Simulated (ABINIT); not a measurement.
Run report: Al2Cl, phonons q calculation (part 1 of 2)

The run: phonons q calculation of Al2Cl (Fm-3m, 3 atoms in the cell). Method and program: Kohn-Sham DFT of a periodic cell, LDA-PZ, PseudoDojo NC SR LDA v0.4.1 standard, no spin polarisation (ABINIT 10.8.3).

The structure was made by swapping elements on the sites of another compound; it need not be a known phase.

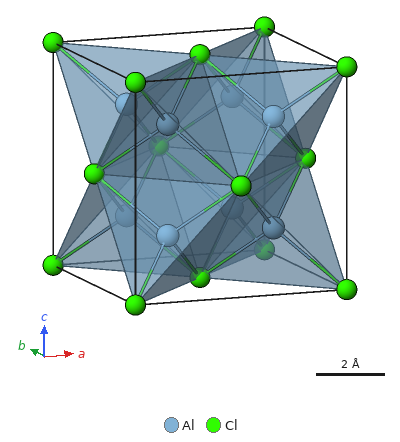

The structure (polyhedral view of the cell 4 times as large as that of the calculation, set on its symmetry axes, seen slightly off an axis; polyhedra are completed across the faces of the cell). An atom can appear more than once, as a periodic image.

The input
```
# Datasets
ndtset 2

# Pseudopotentials
pp_dirpath "./"
pseudos "Al.upf, Cl.upf"

# Structure
acell 3*1.0 Angstrom
rprim
     0.0000000000     3.3667679400     3.3667679400
     3.3667679400     0.0000000000     3.3667679400
     3.3667679400     3.3667679400     0.0000000000
ntypat 2
znucl 13 17
natom 3
typat 1 1 2
chkprim 0
chksymtnons 0
tolsym 1.0e-6
xred
            1/4            1/4            1/4
            3/4            3/4            3/4
            0.0            0.0            0.0

# Plane-wave basis
ecut 28.0
ecutsm 0.5

# k points
ngkpt 2 2 2
nshiftk 4
shiftk
     0.5000000000     0.5000000000     0.5000000000
     0.5000000000     0.0000000000     0.0000000000
     0.0000000000     0.5000000000     0.0000000000
     0.0000000000     0.0000000000     0.5000000000

# Exchange and correlation
ixc 2

# Bands and occupations
nband 15
occopt 3
tsmear 0.05 eV

# SCF cycle
nstep 80

# Output
prteig 0
prtebands 0
prtwf 0
prtden 0
prtpot 0

# Dataset 1: ground state
kptopt1 1
tolvrs1 1.0e-15
prtwf1 1
tolwfr1 1.0e-14
nbdbuf1 4
nline1 6

# Dataset 2: atomic displacements at q = 0.5 0.0 0.5
rfphon2 1
rfatpol2 1 3
rfdir2 1 1 1
getwfk2 1
kptopt2 3
nqpt2 1
qpt2 1/2 0.0 1/2
tolvrs2 1.0e-7
```

Launched with:
```bash
abinit run.abi > log 2>&1
```

The program's output
```
.Version 10.8.3 of ABINIT
 DATASET    1 : space group Fm -3 m (#225); Bravais cF (face-center cubic)
================================================================================
 Values of the parameters that define the memory need for DATASET  1.
     intxc =       0    ionmov =       0      iscf =       7    lmnmax =       6
     lnmax =       6     mgfft =      45  mpssoang =       3    mqgrid =    3001
     natom =       3  nloc_mem =       1    nspden =       1   nspinor =       1
    nsppol =       1      nsym =      48    n1xccc =    2501    ntypat =       2
    occopt =       3   xclevel =       1
       mpw =        3647          nfft =       91125          nkpt =           2
================================================================================
================================================================================

 DATASET    2 : space group Fm -3 m (#225); Bravais cF (face-center cubic)
================================================================================
 Values of the parameters that define the memory need for DATASET  2 (RF).
     intxc =       0      iscf =       7    lmnmax =       6     lnmax =       6
     mgfft =      45  mpssoang =       3    mqgrid =    3001     natom =       3
  nloc_mem =       1    nspden =       1   nspinor =       1    nsppol =       1
      nsym =      48    n1xccc =    2501    ntypat =       2    occopt =       3
   xclevel =       1
      nfft =       91125          nkpt =          32
================================================================================
================================================================================

--------------------------------------------------------------------------------
------------- Echo of variables that govern the present computation ------------
--------------------------------------------------------------------------------
 -outvars: echo values of preprocessed input variables --------
            acell      1.8897261259E+00  1.8897261259E+00  1.8897261259E+00 Bohr
              amu      2.69815390E+01  3.54527000E+01
          chkprim           0
      chksymtnons           0
             ecut      2.80000000E+01 Hartree
           ecutsm      5.00000000E-01 Hartree
           getwfk1          0
           getwfk2          1
              ixc           2
           jdtset        1    2
           kptopt1          1
           kptopt2          3
         kptrlatt        2   -2    2     -2    2    2     -2   -2    2
          kptrlen      2.54490773E+01
            natom           3
            nband1         15
            nband2         15
           nbdbuf1          4
           nbdbuf2          2
           ndtset           2
            ngfft          45      45      45
             nkpt1          2
             nkpt2         32
            nline1          6
            nline2          4
             nqpt1          0
             nqpt2          1
            nstep          80
             nsym          48
           ntypat           2
           occopt           3
        optdriver1          0
        optdriver2          1
           prtden           0
        prtebands           0
           prteig           0
            prtwf1          1
            prtwf2          0
              qpt1     0.00000000E+00  0.00000000E+00  0.00000000E+00
              qpt2     5.00000000E-01  0.00000000E+00  5.00000000E-01
           rfphon1          0
           rfphon2          1
            rprim      0.0000000000E+00  3.3667679400E+00  3.3667679400E+00
                       3.3667679400E+00  0.0000000000E+00  3.3667679400E+00
                       3.3667679400E+00  3.3667679400E+00  0.0000000000E+00
           shiftk      5.00000000E-01  5.00000000E-01  5.00000000E-01
          spgroup         225
           tolsym      1.00000000E-06
           tolvrs1     1.00000000E-15
           tolvrs2     1.00000000E-07
           tolwfr1     1.00000000E-14
           tolwfr2     0.00000000E+00
           tsmear      1.83746611E-03 Hartree
            typat      1  1  2
           xangst      1.6833839700E+00  1.6833839700E+00  1.6833839700E+00
                       5.0501519100E+00  5.0501519100E+00  5.0501519100E+00
                       0.0000000000E+00  0.0000000000E+00  0.0000000000E+00
            xcart      3.1811346680E+00  3.1811346680E+00  3.1811346680E+00
                       9.5434040041E+00  9.5434040041E+00  9.5434040041E+00
                       0.0000000000E+00  0.0000000000E+00  0.0000000000E+00
             xred      2.5000000000E-01  2.5000000000E-01  2.5000000000E-01
                       7.5000000000E-01  7.5000000000E-01  7.5000000000E-01
                       0.0000000000E+00  0.0000000000E+00  0.0000000000E+00
            znucl       13.00000   17.00000

================================================================================

 chkinp: Checking input parameters for consistency, jdtset=   1.

 chkinp: Checking input parameters for consistency, jdtset=   2.

================================================================================
== DATASET  1 ==================================================================

--- !DatasetInfo
iteration_state: {dtset: 1, }
dimensions: {natom: 3, nkpt: 2, mband: 15, nsppol: 1, nspinor: 1, nspden: 1, mpw: 3647, }
cutoff_energies: {ecut:  28.0, pawecutdg:  -1.0, }
electrons: {nelect:   1.30000000E+01, charge:   0.00000000E+00, occopt:   3.00000000E+00, tsmear:   1.83746611E-03, }
meta: {optdriver: 0, ionmov: 0, optcell: 0, iscf: 7, paral_kgb: 0, }
...

 Exchange-correlation functional for the present dataset will be:
  LDA: Perdew-Zunger-Ceperley-Alder - ixc=2
  J.P.Perdew and A.Zunger, PRB 23, 5048 (1981)

 Real(R)+Recip(G) space primitive vectors, cartesian coordinates (Bohr,Bohr^-1):
 R(1)=  0.0000000  6.3622693  6.3622693  G(1)= -0.0785883  0.0785883  0.0785883
 R(2)=  6.3622693  0.0000000  6.3622693  G(2)=  0.0785883 -0.0785883  0.0785883
 R(3)=  6.3622693  6.3622693  0.0000000  G(3)=  0.0785883  0.0785883 -0.0785883
 Unit cell volume ucvol=  5.1506987E+02 bohr^3
 Angles (23,13,12)=  6.00000000E+01  6.00000000E+01  6.00000000E+01 degrees

 getcut: wavevector=  0.0000  0.0000  0.0000  ngfft=  45  45  45
         ecut(hartree)=     28.000   => boxcut(ratio)=   2.05296

--- Pseudopotential description ------------------------------------------------
- pspini: atom type   1  psp file is ./Al.upf
  13.00000   3.00000  180309                  znucl, zion, pspdat
12 -1012 2 -1 1854                            pspcod,pspxc,lmax,lloc,mmax
     nproj     2     2     2

- pspini: atom type   2  psp file is ./Cl.upf
  17.00000   7.00000  180309                  znucl, zion, pspdat
12 -1012 2 -1 1016                            pspcod,pspxc,lmax,lloc,mmax
     nproj     2     2     2

   1.30440153E+02                                ecore*ucvol(ha*bohr**3)
--------------------------------------------------------------------------------

================================================================================

--- !BeginCycle
iteration_state: {dtset: 1, }
solver: {iscf: 7, nstep: 80, nline: 6, wfoptalg: 0, }
tolerances: {tolwfr: 1.00E-14, tolvrs: 1.00E-15, }
...

     iter   Etot(hartree)      deltaE(h)  residm     vres2
 ETOT  1  -21.056849502913    -2.106E+01 4.566E-03 5.323E+01
 ETOT  2  -21.071683875843    -1.483E-02 1.010E-06 1.074E+01
 ETOT  3  -21.073833217559    -2.149E-03 4.371E-05 5.853E-01
 ETOT  4  -21.073902955603    -6.974E-05 2.039E-06 1.992E-03
 ETOT  5  -21.073903061594    -1.060E-07 3.563E-09 3.609E-04
 ETOT  6  -21.073903086795    -2.520E-08 1.471E-09 2.603E-05
 ETOT  7  -21.073903089713    -2.918E-09 9.067E-11 4.847E-08
 ETOT  8  -21.073903089717    -4.508E-12 7.548E-14 4.326E-09
 ETOT  9  -21.073903089718    -5.365E-13 1.784E-14 1.114E-11
 ETOT 10  -21.073903089718    -7.603E-13 7.741E-15 1.560E-13
 ETOT 11  -21.073903089717     1.066E-12 7.679E-15 1.182E-15
 ETOT 12  -21.073903089718    -9.450E-13 7.673E-15 2.638E-17

 At SCF step   12  max residual=  7.67E-15 < tolwfr=  1.00E-14 AND vres2   =  2.64E-17 < tolvrs=  1.00E-15 =>converged.

 Cartesian components of stress tensor (hartree/bohr^3)
  sigma(1 1)=  1.21032030E-05  sigma(3 2)=  0.00000000E+00
  sigma(2 2)=  1.21032030E-05  sigma(3 1)=  0.00000000E+00
  sigma(3 3)=  1.21032030E-05  sigma(2 1)=  0.00000000E+00

--- !ResultsGS
iteration_state: {dtset: 1, }
comment   : Summary of ground state results
lattice_vectors:
- [  0.0000000,   6.3622693,   6.3622693, ]
- [  6.3622693,   0.0000000,   6.3622693, ]
- [  6.3622693,   6.3622693,   0.0000000, ]
lattice_lengths: [   8.99761,    8.99761,    8.99761, ]
lattice_angles: [ 60.000,  60.000,  60.000, ] # degrees, (23, 13, 12)
lattice_volume:   5.1506987E+02
convergence: {deltae: -9.450E-13, res2:  2.638E-17, residm:  7.673E-15, diffor: null, }
etotal    :  -2.10739031E+01
entropy   :   0.00000000E+00
fermie    :   1.33365647E-01
cartesian_stress_tensor: # hartree/bohr^3
- [  1.21032030E-05,   0.00000000E+00,   0.00000000E+00, ]
- [  0.00000000E+00,   1.21032030E-05,   0.00000000E+00, ]
- [  0.00000000E+00,   0.00000000E+00,   1.21032030E-05, ]
pressure_GPa:  -3.5609E-01
xred      :
- [  2.5000E-01,   2.5000E-01,   2.5000E-01, Al]
- [  7.5000E-01,   7.5000E-01,   7.5000E-01, Al]
- [  0.0000E+00,   0.0000E+00,   0.0000E+00, Cl]
cartesian_forces: # hartree/bohr
- [ -0.00000000E+00,  -0.00000000E+00,  -0.00000000E+00, ]
- [ -0.00000000E+00,  -0.00000000E+00,  -0.00000000E+00, ]
- [ -0.00000000E+00,  -0.00000000E+00,  -0.00000000E+00, ]
force_length_stats: {min:   0.00000000E+00, max:   0.00000000E+00, mean:   0.00000000E+00, }
...

 Integrated electronic density in atomic spheres:
 ------------------------------------------------
 Atom  Sphere_radius  Integrated_density
    1        2.00000          0.80629249
    2        2.00000          0.80629249
    3        2.00000          5.03883925
================================================================================

 ----iterations are completed or convergence reached----

 Mean square residual over all n,k,spin=   26.882E-16; max=  76.730E-16
 reduced coordinates (array xred) for    3 atoms
       0.250000000000      0.250000000000      0.250000000000
       0.750000000000      0.750000000000      0.750000000000
       0.000000000000      0.000000000000      0.000000000000
 rms dE/dt=  0.0000E+00; max dE/dt=  0.0000E+00; dE/dt below (all hartree)
    1       0.000000000000      0.000000000000      0.000000000000
    2       0.000000000000      0.000000000000      0.000000000000
    3       0.000000000000      0.000000000000      0.000000000000

 cartesian coordinates (angstrom) at end:
    1      1.68338397000000     1.68338397000000     1.68338397000000
    2      5.05015191000000     5.05015191000000     5.05015191000000
    3      0.00000000000000     0.00000000000000     0.00000000000000

 cartesian forces (hartree/bohr) at end:
    1     -0.00000000000000    -0.00000000000000    -0.00000000000000
    2     -0.00000000000000    -0.00000000000000    -0.00000000000000
    3     -0.00000000000000    -0.00000000000000    -0.00000000000000
 frms,max,avg= 0.0000000E+00 0.0000000E+00   0.000E+00  0.000E+00  0.000E+00 h/b

 cartesian forces (eV/Angstrom) at end:
    1     -0.00000000000000    -0.00000000000000    -0.00000000000000
    2     -0.00000000000000    -0.00000000000000    -0.00000000000000
    3     -0.00000000000000    -0.00000000000000    -0.00000000000000
 frms,max,avg= 0.0000000E+00 0.0000000E+00   0.000E+00  0.000E+00  0.000E+00 e/A
 length scales=  1.889726125908  1.889726125908  1.889726125908 bohr
              =  1.000000000000  1.000000000000  1.000000000000 angstroms
 Fermi (or HOMO) energy (hartree) =   0.13337   Average Vxc (hartree)=  -0.31838
 Eigenvalues (hartree) for nkpt=   2  k points:
 kpt#   1, nband= 15, wtk=  0.75000, kpt= -0.2500  0.5000  0.0000 (reduced coord)
  -0.46758   -0.12032   -0.08529   -0.06317    0.03739    0.08246    0.13209    0.19188
   0.19437    0.28556    0.31745    0.32511    0.38533    0.40684    0.47164
      occupation numbers for kpt#   1
   2.00000    2.00000    2.00000    2.00000    2.00000    2.00000    1.33333    0.00000
   0.00000    0.00000    0.00000    0.00000    0.00000    0.00000    0.00000
 prteigrs : prtvol=0 or 1, do not print more k-points.
```

Cost: the ABINIT run behind this took 2.3 min of wall time on one thread of Arm Neoverse V2. The host was shared with other jobs.
